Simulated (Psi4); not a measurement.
**C3H3BN2 (SMILES CB(C#N)C#N) at BHLYP/def2-SVP**

What is the energy change on altering one bond length of C3H3BN2 at BHLYP/def2-SVP? 

The results are computed with Psi4 1.11.

1 further run of the same task is left out (set aside as unsound or not needed).

## Step 1: The molecule

C3H3BN2: 9 atoms, total charge 0, spin state singlet. As SMILES, `CB(C#N)C#N`. Geometry: relaxed at PBE0-D4/def2-TZVP.

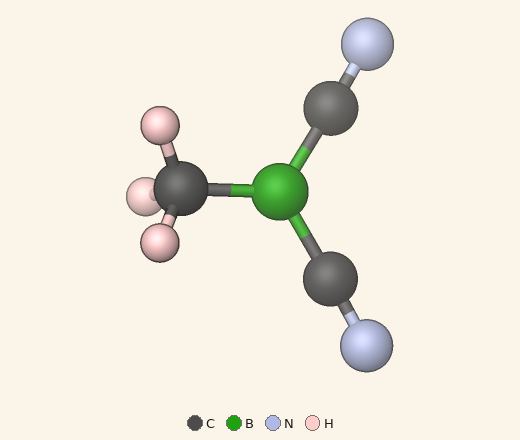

Viewed from a chosen angle; carbon dark grey, boron green, nitrogen light blue, hydrogen pink.

## Step 2: Energy and forces at BHLYP/def2-SVP

File c3h3bn2_ase.py:

```python
import numpy as np
from ase.calculators.psi4 import Psi4
from ase import Atoms

mol = Atoms(['C', 'B', 'C', 'N', 'C', 'N', 'H', 'H', 'H'], positions=[
    [-0.394000, -0.580900, 0.985200],
    [0.161500, 0.158400, -0.251000],
    [0.828000, -0.599000, -1.404100],
    [1.327400, -1.198500, -2.252300],
    [0.022200, 1.676300, -0.406500],
    [-0.094800, 2.819700, -0.490600],
    [-1.433900, -0.843700, 0.730200],
    [0.116700, -1.521300, 1.194100],
    [-0.444700, 0.042800, 1.878000],
])
calc = Psi4(atoms=mol, method='bhhlyp', basis='def2-SVP', memory='1600MB', num_threads=1, charge=0, multiplicity=1, label='calc')
calc.psi4.set_options({'puream': True, 'e_convergence': 1e-09, 'd_convergence': 1e-08, 'scf_type': 'pk', 'dft_radial_points': 99, 'dft_spherical_points': 590})
mol.calc = calc

forces = mol.get_forces()
print(f'energy: {mol.get_potential_energy():.6f} eV')
print('forces / eV A^-1')
print(np.round(forces, 5))
```

Started as:

```console
$ python c3h3bn2_ase.py
```

calc.dat:

```text
[...]
  Running in c1 symmetry.
[...]
  Nuclear repulsion =  159.292905377625175
[...]
  Multiplicity = 1
[...]
  Nalpha       = 20
  Nbeta        = 20
[...]
    Number of basis functions: 99
[...]
   @RKS iter   1:  -249.93553034101174   -1.12671e+00   6.07828e-03 ADIIS/DIIS
[...]
   @RKS iter  12:  -250.12463703101349   -1.62856e-11   6.40203e-09 DIIS
[...]
    Orbital Energies [Eh]
    ---------------------
    Doubly Occupied:
       1A    -14.849279     2A    -14.849258     3A    -10.644055
       4A    -10.644000     5A    -10.615865     6A     -7.187240
       7A     -1.053181     8A     -1.050121     9A     -0.854215
      10A     -0.728616    11A     -0.625925    12A     -0.514616
      13A     -0.502385    14A     -0.501213    15A     -0.474070
      16A     -0.463631    17A     -0.445565    18A     -0.427825
      19A     -0.422951    20A     -0.420530
[...]
  @RKS Final Energy:  -250.12463703101349
   => Energetics <=
    Nuclear Repulsion Energy =            159.2929053776251749
    One-Electron Energy =                -651.1924926710405543
    Two-Electron Energy =                 259.9526800100062474
    DFT Exchange-Correlation Energy =     -18.1777297476043564
    Empirical Dispersion Energy =           0.0000000000000000
    VV10 Nonlocal Energy =                  0.0000000000000000
    Total Energy =                       -250.1246370310134921
[...]
 Multipole Moments:
 ------------------------------------------------------------------------------------
     Multipole            Electronic (a.u.)      Nuclear  (a.u.)        Total (a.u.)
 ------------------------------------------------------------------------------------
 L = 1.  Multiply by 2.5417464519 to convert [e a0] to [Debye]
 Dipole X            :          1.8274465           -2.3491844           -0.5217379
 Dipole Y            :          2.3219309           -2.9990612           -0.6771303
 Dipole Z            :         -3.8122618            4.9336551            1.1213932
 Magnitude           :                                                    1.4100492
[...]
  -Total Gradient:
     Atom            X                  Y                   Z
    ------   -----------------  -----------------  -----------------
       1        0.002221809816     0.001587478667    -0.001746641340
       2        0.000389217300     0.000980875015    -0.001976426489
       3       -0.007478513426     0.009553689159     0.012791950513
       4        0.005101729454    -0.006363205914    -0.008591754714
       5        0.002042850125    -0.017314232899     0.000928785927
       6       -0.001273751488     0.011622545897    -0.000642712365
       7        0.000048635728    -0.000173228103     0.000339219063
       8       -0.000670123031     0.000388327275    -0.000401809525
       9       -0.000382206965    -0.000283742850    -0.000697546129
[...]
```

The script printed:

```text
energy: -6806.238052 eV
forces / eV A^-1
[[-0.11425 -0.08163  0.08982]
 [-0.02001 -0.05044  0.10163]
 [ 0.38456 -0.49127 -0.65779]
 [-0.26234  0.32721  0.44181]
 [-0.10505  0.89033 -0.04776]
 [ 0.0655  -0.59766  0.03305]
 [-0.0025   0.00891 -0.01744]
 [ 0.03446 -0.01997  0.02066]
 [ 0.01965  0.01459  0.03587]]
```

Wall time 17 s (1 thread of AMD EPYC 9R45 (Zen 5), shared host); peak memory 0.8 GiB.

## Step 3: The distorted shape, same level

File input.json:

```json
{
 "schema_name": "qcschema_input",
 "schema_version": 1,
 "molecule": {
  "schema_name": "qcschema_molecule",
  "schema_version": 2,
  "symbols": ["C", "B", "C", "N", "C", "N", "H", "H", "H"],
  "geometry": [-1.22710689, -0.20917001, 1.66437062, -0.17736402, 1.18790452, -0.67170882, 1.08213844, -0.24337405, -2.85075201, 2.02586766, -1.37626486, -4.45361771, -0.44060287, 4.0563198, -0.96556123, -0.66170083, 6.21703265, -1.1244872, -3.19223308, -0.70579003, 1.18249045, 0.22053104, -2.87484035, 2.25652197, -1.322916, 0.96945218, 3.3515181],
  "molecular_charge": 0,
  "molecular_multiplicity": 1,
  "fix_symmetry": "c1"
 },
 "driver": "gradient",
 "model": {
  "method": "bhhlyp",
  "basis": "def2-SVP"
 },
 "keywords": {
  "puream": true,
  "e_convergence": 1e-09,
  "d_convergence": 1e-08,
  "scf_type": "pk",
  "dft_radial_points": 99,
  "dft_spherical_points": 590,
  "scf_properties": ["MULLIKEN_CHARGES", "WIBERG_LOWDIN_INDICES", "DIPOLE"]
 }
}
```

Started as:

```console
$ psi4 --qcschema input.json -n 1 --memory 1600MB
```

stdout, cut to the lines that bear on the results:

```text
[...]
  Running in c1 symmetry.
[...]
  Nuclear repulsion =  157.710641716511645
[...]
  Multiplicity = 1
[...]
  Nalpha       = 20
  Nbeta        = 20
[...]
    Number of basis functions: 99
[...]
   @RKS iter   1:  -249.82581571578910   -1.21328e+00   6.11502e-03 ADIIS/DIIS
[...]
   @RKS iter  13:  -250.04417698055079   -1.64846e-12   2.96981e-09 DIIS
[...]
  @RKS Final Energy:  -250.04417698055079
   => Energetics <=
    Nuclear Repulsion Energy =            157.7106417165116454
    One-Electron Energy =                -647.9813858416812309
    Two-Electron Energy =                 258.3345173193250162
    DFT Exchange-Correlation Energy =     -18.1079501747062324
    Empirical Dispersion Energy =           0.0000000000000000
    VV10 Nonlocal Energy =                  0.0000000000000000
    Total Energy =                       -250.0441769805507874
[...]
 Multipole Moments:
[...]
  Mulliken Charges: (a.u.)
   Center  Symbol    Alpha    Beta     Spin     Total
       1     C     3.07768  3.07768  0.00000 -0.15536
       2     B     2.47454  2.47454  0.00000  0.05092
       3     C     3.03876  3.03876  0.00000 -0.07752
       4     N     3.50248  3.50248  0.00000 -0.00496
       5     C     3.04328  3.04328  0.00000 -0.08656
       6     N     3.49985  3.49985  0.00000  0.00029
       7     H     0.44832  0.44832  0.00000  0.10335
       8     H     0.45761  0.45761  0.00000  0.08478
       9     H     0.45747  0.45747  0.00000  0.08506
   Total alpha = 20.00000, Total beta = 20.00000, Total charge = -0.00000
[...]
  -Total Gradient:
     Atom            X                  Y                   Z
    ------   -----------------  -----------------  -----------------
       1       -0.032563367959     0.065997073199    -0.014725578712
       2       -0.005985896623     0.008376547272    -0.001539772074
       3       -0.006303311597     0.009219514493     0.013271832654
       4        0.004988195353    -0.006578805534    -0.008612295289
       5        0.002405430424    -0.017031879124    -0.000997344014
       6       -0.001178573291     0.011614845250    -0.000474388641
       7       -0.003373099420     0.008028628281    -0.001712153927
       8        0.046283721895    -0.085346360051     0.018659313115
       9       -0.004273359882     0.005719291196    -0.003868582706
[...]
```

It took 18 s on 1 thread of AMD EPYC 9R45 (Zen 5), shared host; peak memory 0.79 GiB.

## Step 4: Outcome

At BHLYP/def2-SVP:

| quantity | value |
| --- | --- |
| first shape: total energy | -250.12464 Eh |
| first shape: dipole moment | 3.58 D |
| first shape: HOMO energy | -11.44 eV |
| first shape: LUMO energy | -2.61 eV |
| first shape: HOMO–LUMO gap | 8.83 eV |
| first shape: largest force on an atom | 0.907 eV/Å |
| distorted shape: total energy | -250.04418 Eh |
| distorted shape: dipole moment | 3.47 D |
| distorted shape: HOMO energy | -11.03 eV |
| distorted shape: LUMO energy | -2.72 eV |
| distorted shape: HOMO–LUMO gap | 8.30 eV |
| distorted shape: largest force on an atom | 5.084 eV/Å |
| energy change with the C1–H8 bond stretched from 1.090 to 1.635 Å | 2.189 eV |

**Reading.** With the C1–H8 bond stretched from 1.090 to 1.635 Å the energy rises by 2.19 eV (211 kJ/mol). The first shape isn't relaxed at this level, so the change isn't measured from a minimum. The largest force (first shape) is 0.91 eV/Å: the shape isn't a stationary point for this species at this level.
